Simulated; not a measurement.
**Run report: InNH2F, geometry relaxation**

- system: InNH2F, multiplicity 2
- method: r2SCAN/def2-SVP, UKS, core potentials def2-SVP

Figures and captions count atoms from 1; the log counts them from 0 in places.

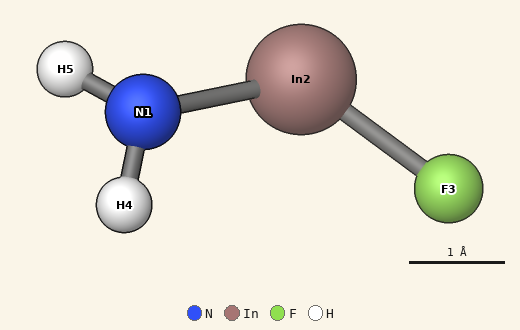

Figure 1. The structure as given in the input (ball-and-stick view, seen at a tilt; atoms are numbered from 1 in the order of the input). Sticks mark near contacts. Bond lengths as drawn: F–In 1.94 Å, H–N 1.01 Å and In–N 2.00 Å.

**Input**
```yaml
crystal:
  periodic: [false, false, false]
  atoms:
    - symbol: "N"
      position_ang: [-0.259900, 1.155100, -0.280600]
    - symbol: In
      position_ang: [0.271400, -0.745700, 0.029100]
    - symbol: F
      position_ang: [1.862900, -1.284900, 0.989000]
    - symbol: H
      position_ang: [0.031700, 1.791300, 0.449400]
    - symbol: H
      position_ang: [-1.246600, 1.285900, -0.459500]
basis:
  gaussian:
    orbitals: def2-SVP
magnetization:
  spin_polarized: true
  initial_magnetization: 1
hamiltonian:
  xc: {name: r2SCAN}
relax: {}
```

Run as:
```bash
dft run run.yaml --threads 1 --pin off --max-ram 3480MiB --events-out events.jsonl --progress --plain --runs-dir runs
```

**What the program printed**
```
The last accepted step is kept in runs//last_step.txt (removed where the run ends without a failure and the disk answers)
Functional definition: r2SCAN
  name "r2SCAN"
  parameter k0 = 0.174
  parameter k1 = 0.065
  parameter a1 = 4.9479
  exchange = r2scan_x(k0 = k0, k1 = k1, a1 = a1)
  correlation = r2scan_c
752 factors; their error is unknown
mean field evaluation 1: about -9399.0843 eV, gradient 5.1e1 eV
mean field evaluation 2: about -9334.8578 eV, gradient 1.1e2 eV
mean field evaluation 4: about -9409.6327 eV, gradient 5.7e0 eV
mean field evaluation 8: about -9409.8516 eV, gradient 1.5e-1 eV
mean field evaluation 16: about -9409.8255 eV, gradient 1.4e-3 eV
mean field -9409.82546620 eV, -345.8047076740 hartree, gradient 4.9e-5 eV, S^2 0.755252; 0 other end points of the search recorded, 0 dependent functions left out
the calculation of the forces begins
reference -9409.82548535 eV, -345.8047083780 hartree; 20, 19 occupied and 44, 45 virtual orbitals, 752 factors
relax step   1: F+E_penalty+E_count = -9409.82546620 eV  Δ(F+E_penalty+E_count) = +0.000e0 eV  max|allowed force component| = 1.366e0 eV/Å  Δτ_max = 0.0000 Å  (32 SCF iters, accepted)
these checks for a lower state are left out or cut short: starts, cluster_reference, orbital_swaps, neighbouring_geometries, increment
752 factors; their error is unknown
mean field -9409.95294714 eV, -345.8093925124 hartree, gradient 1.5e-5 eV, S^2 0.757264; 0 other end points of the search recorded, 0 dependent functions left out
the calculation of the forces begins
reference -9409.95296591 eV, -345.8093932021 hartree; 20, 19 occupied and 44, 45 virtual orbitals, 752 factors
relax step   2: F+E_penalty+E_count = -9409.95294714 eV  Δ(F+E_penalty+E_count) = -1.275e-1 eV  max|allowed force component| = 3.416e-1 eV/Å  Δτ_max = 0.1079 Å  (36 SCF iters, accepted)
these checks for a lower state are left out or cut short: starts, cluster_reference, orbital_swaps, neighbouring_geometries, increment
752 factors; their error is unknown
mean field evaluation 32: about -9409.9862 eV, gradient 5.1e-4 eV
mean field -9409.98623927 eV, -345.8106159753 hartree, gradient 7.6e-6 eV, S^2 0.760249; 0 other end points of the search recorded, 0 dependent functions left out
the calculation of the forces begins
reference -9409.98625771 eV, -345.8106166532 hartree; 20, 19 occupied and 44, 45 virtual orbitals, 752 factors
relax step   3: F+E_penalty+E_count = -9409.98623927 eV  Δ(F+E_penalty+E_count) = -3.329e-2 eV  max|allowed force component| = 4.634e-1 eV/Å  Δτ_max = 0.1449 Å  (39 SCF iters, accepted)
these checks for a lower state are left out or cut short: starts, cluster_reference, orbital_swaps, neighbouring_geometries, increment
752 factors; their error is unknown
mean field -9409.99953231 eV, -345.8111044854 hartree, gradient 2.0e-5 eV, S^2 0.760612; 0 other end points of the search recorded, 0 dependent functions left out
the calculation of the forces begins
reference -9409.99955079 eV, -345.8111051648 hartree; 20, 19 occupied and 44, 45 virtual orbitals, 752 factors
relax step   4: F+E_penalty+E_count = -9409.99953231 eV  Δ(F+E_penalty+E_count) = -1.329e-2 eV  max|allowed force component| = 1.747e-1 eV/Å  Δτ_max = 0.0339 Å  (35 SCF iters, accepted)
these checks for a lower state are left out or cut short: starts, cluster_reference, orbital_swaps, neighbouring_geometries, increment
752 factors; their error is unknown
mean field -9410.00130292 eV, -345.8111695544 hartree, gradient 1.3e-5 eV, S^2 0.761202; 0 other end points of the search recorded, 0 dependent functions left out
the calculation of the forces begins
reference -9410.00132154 eV, -345.8111702385 hartree; 20, 19 occupied and 44, 45 virtual orbitals, 752 factors
relax step   5: F+E_penalty+E_count = -9410.00130292 eV  Δ(F+E_penalty+E_count) = -1.771e-3 eV  max|allowed force component| = 1.949e-1 eV/Å  Δτ_max = 0.0846 Å  (35 SCF iters, accepted)
these checks for a lower state are left out or cut short: starts, cluster_reference, orbital_swaps, neighbouring_geometries, increment
752 factors; their error is unknown
mean field -9410.00271871 eV, -345.8112215838 hartree, gradient 2.2e-5 eV, S^2 0.761175; 0 other end points of the search recorded, 0 dependent functions left out
the calculation of the forces begins
reference -9410.00273727 eV, -345.8112222658 hartree; 20, 19 occupied and 44, 45 virtual orbitals, 752 factors
relax step   6: F+E_penalty+E_count = -9410.00271871 eV  Δ(F+E_penalty+E_count) = -1.416e-3 eV  max|allowed force component| = 2.025e-2 eV/Å  Δτ_max = 0.0457 Å  (36 SCF iters, accepted)
these checks for a lower state are left out or cut short: starts, cluster_reference, orbital_swaps, neighbouring_geometries, increment
752 factors; their error is unknown
mean field -9410.00288459 eV, -345.8112276796 hartree, gradient 6.7e-6 eV, S^2 0.761133; 0 other end points of the search recorded, 0 dependent functions left out
the calculation of the forces begins
reference -9410.00290313 eV, -345.8112283608 hartree; 20, 19 occupied and 44, 45 virtual orbitals, 752 factors
relax step   7: F+E_penalty+E_count = -9410.00288459 eV  Δ(F+E_penalty+E_count) = -1.659e-4 eV  max|allowed force component| = 1.348e-2 eV/Å  Δτ_max = 0.0161 Å  (36 SCF iters, accepted)
these checks for a lower state are left out or cut short: starts, cluster_reference, orbital_swaps, neighbouring_geometries, increment
752 factors; their error is unknown
mean field evaluation 64: about -9410.0027 eV, gradient 1.8e-1 eV
mean field -9410.00290236 eV, -345.8112283325 hartree, gradient 6.2e-6 eV, S^2 0.761136; 0 other end points of the search recorded, 0 dependent functions left out
the calculation of the forces begins
reference -9410.00292090 eV, -345.8112290141 hartree; 20, 19 occupied and 44, 45 virtual orbitals, 752 factors
relax step   8: F+E_penalty+E_count = -9410.00290236 eV  Δ(F+E_penalty+E_count) = -1.777e-5 eV  max|allowed force component| = 4.045e-3 eV/Å  Δτ_max = 0.0051 Å  (29 SCF iters, accepted)
```

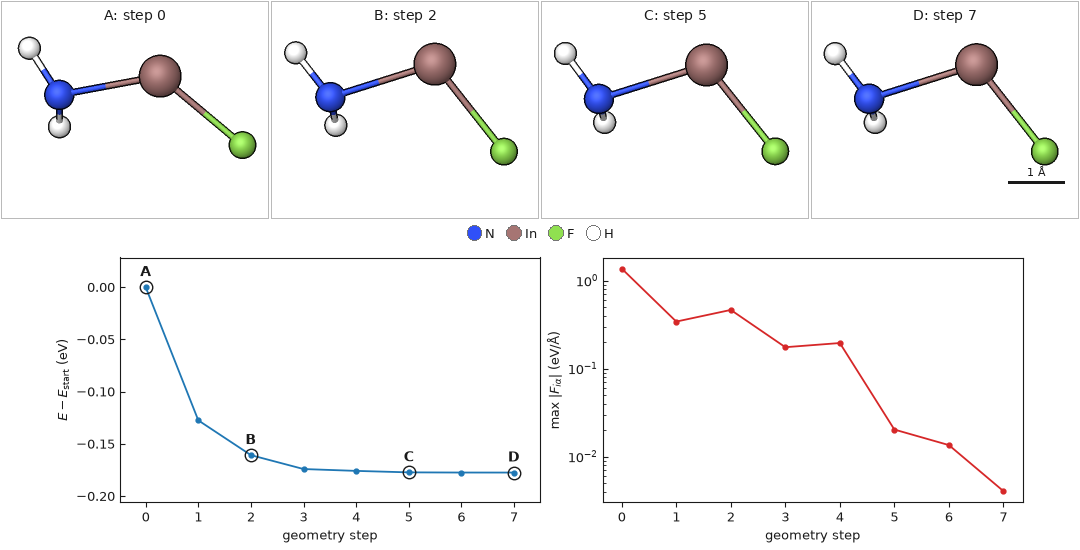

Figure 2. Frames of the relaxation (ball-and-stick view, seen at a tilt) above the curves, on which the letters mark them (the first geometry is step 0 here and step 1 in the log).

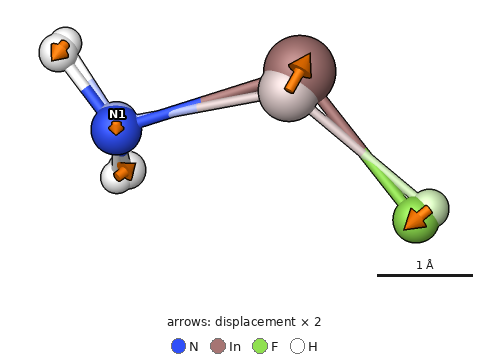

Figure 3. Start (faint) and end (solid) with the displacements as orange arrows, magnified 2 times (ball-and-stick view, seen at a tilt). The two geometries are laid on each other by the best rigid fit. The energy falls by 0.177 eV in 7 geometry steps. Largest force component: 1.4 eV/Å at the start, 0.004 eV/Å at the end. In2 moves most after the best rigid fit: 0.25 Å. By element the largest moves are In 0.25 Å, F 0.18 Å, H 0.14 Å, N 0.08 Å. Among the contacts that change: N1–In2 1.998 → 2.129 Å, In2–F3 1.935 → 1.984 Å, N1–H4 1.011 → 1.028 Å. Among the angles that change: N1–In2–F3 124.1° → 109.3°, In2–N1–H4 114.2° → 107.5°, H4–N1–H5 109.1° → 105.1°. (Atoms are counted from 1 in the order of the input.)

```
752 factors; their error is unknown
mean field -9410.00290236 eV, -345.8112283325 hartree, gradient 1.1e-5 eV, S^2 0.761136; 1 other end points of the search recorded, 0 dependent functions left out
the calculation of the forces begins
reference -9410.00292090 eV, -345.8112290141 hartree; 20, 19 occupied and 44, 45 virtual orbitals, 752 factors
Total energy: -9410.00292090 eV, -345.8112290141 hartree
Atom 0 at    -0.186885     1.173336    -0.306060 Å, force    -0.004045     0.002003     0.000781 eV/Å
Atom 1 at     0.113121    -0.888952     0.130715 Å, force     0.000358     0.000747     0.000150 eV/Å
Atom 2 at     1.926530    -1.139668     0.896240 Å, force    -0.001231     0.000342    -0.000615 eV/Å
Atom 3 at    -0.028803     1.699968     0.562735 Å, force     0.001511    -0.000386     0.000071 eV/Å
Atom 4 at    -1.164463     1.357015    -0.556231 Å, force     0.003408    -0.002706    -0.000387 eV/Å
Dipole moment:    -0.725788     0.149073    -0.071536 e Å
```

**Trajectory as extended XYZ (Å, eV, eV/Å), 8 frames, from step=1 to step=8**
```
5
Properties=species:S:1:pos:R:3:forces:R:3 step=1 energy=-9409.82547
N    -0.2599    1.1551   -0.2806    0.1347   0.9502  -0.4031
In    0.2714   -0.7457    0.0291   -0.7519  -1.3659  -0.4279
F     1.8629   -1.2849    0.9890    0.9468  -0.0849   0.5328
H     0.0317    1.7913    0.4494    0.0423   0.3889   0.3577
H    -1.2466    1.2859   -0.4595   -0.3719   0.1116  -0.0594
5
Properties=species:S:1:pos:R:3:forces:R:3 step=2 energy=-9409.95295
N    -0.2537    1.1561   -0.2687    0.1475   0.2155  -0.3082
In    0.2157   -0.8380    0.0233   -0.0915  -0.3416   0.0725
F     1.9016   -1.2379    0.9874    0.0454   0.1011  -0.0138
H     0.0304    1.7942    0.4743   -0.0438   0.0022   0.1984
H    -1.2345    1.3273   -0.4890   -0.0577   0.0228   0.0510
5
Properties=species:S:1:pos:R:3:forces:R:3 step=3 energy=-9409.98624
N    -0.2094    1.1475   -0.2869    0.1061   0.1635  -0.0362
In    0.1098   -0.9059    0.0592    0.4634  -0.0685   0.2902
F     1.9069   -1.1016    0.9385   -0.4157   0.0148  -0.2129
H     0.0354    1.7080    0.5436   -0.1693  -0.1843  -0.1440
H    -1.1832    1.3537   -0.5270    0.0156   0.0746   0.1029
5
Properties=species:S:1:pos:R:3:forces:R:3 step=4 energy=-9409.99953
N    -0.2037    1.1614   -0.3061    0.1281   0.0494   0.0088
In    0.1162   -0.8938    0.0902    0.1745  -0.0642   0.1015
F     1.9137   -1.1157    0.9261   -0.1747   0.0190  -0.0874
H     0.0146    1.6872    0.5518   -0.1062  -0.0374  -0.0852
H    -1.1813    1.3625   -0.5346   -0.0217   0.0333   0.0624
5
Properties=species:S:1:pos:R:3:forces:R:3 step=5 energy=-9410.00130
N    -0.1726    1.1747   -0.2964   -0.1949   0.1016  -0.0104
In    0.0970   -0.8828    0.1718    0.0809  -0.0650   0.0203
F     1.9408   -1.1493    0.8625   -0.0548  -0.0033  -0.0086
H    -0.0623    1.7052    0.5791    0.0146  -0.0109  -0.0432
H    -1.1435    1.3538   -0.5896    0.1541  -0.0224   0.0419
5
Properties=species:S:1:pos:R:3:forces:R:3 step=6 energy=-9410.00272
N    -0.1864    1.1781   -0.3065    0.0093  -0.0202   0.0047
In    0.1178   -0.8857    0.1312   -0.0130   0.0151  -0.0025
F     1.9285   -1.1515    0.8969    0.0084   0.0060   0.0011
H    -0.0346    1.7091    0.5605    0.0153  -0.0057   0.0159
H    -1.1658    1.3517   -0.5547   -0.0201   0.0048  -0.0192
5
Properties=species:S:1:pos:R:3:forces:R:3 step=7 energy=-9410.00288
N    -0.1869    1.1733   -0.3077    0.0074  -0.0094   0.0027
In    0.1131   -0.8897    0.1267    0.0014   0.0039   0.0000
F     1.9242   -1.1361    0.8990    0.0006  -0.0017  -0.0004
H    -0.0252    1.6976    0.5617    0.0040   0.0042   0.0059
H    -1.1656    1.3566   -0.5522   -0.0135   0.0031  -0.0082
5
Properties=species:S:1:pos:R:3:forces:R:3 step=8 energy=-9410.00290
N    -0.1869    1.1733   -0.3061   -0.0040   0.0020   0.0008
In    0.1131   -0.8890    0.1307    0.0004   0.0007   0.0001
F     1.9265   -1.1397    0.8962   -0.0012   0.0003  -0.0006
H    -0.0288    1.7000    0.5627    0.0015  -0.0004   0.0001
H    -1.1645    1.3570   -0.5562    0.0034  -0.0027  -0.0004
```

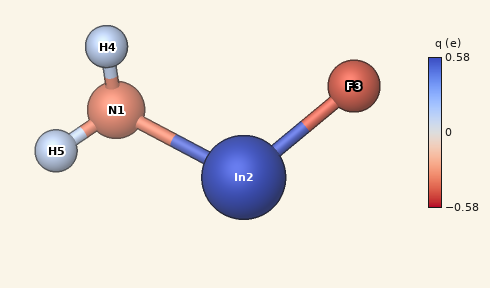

Figure 4. Mulliken charges, as the colour of each atom (ball-and-stick view, seen on its broad side; atoms are numbered from 1 in the order of the input). By element: N −0.38, In +0.55, F −0.44 and H +0.14 e.

**Results in brief**

| quantity | value |
| --- | --- |
| outcome | converged |
| total energy | −345.811229 hartree |
| basis functions | 64 |
| largest force | 0.005 eV/Å |
| ⟨S²⟩ | 0.761 |
| SCF solution under orbital rotations | stable |
| dipole moment | 3.58 D |
| hardware | 1 thread of Arm Neoverse V2, 24 GiB of memory available, shared host |
| wall time | 42 s |
| peak memory | 0.19 GiB |
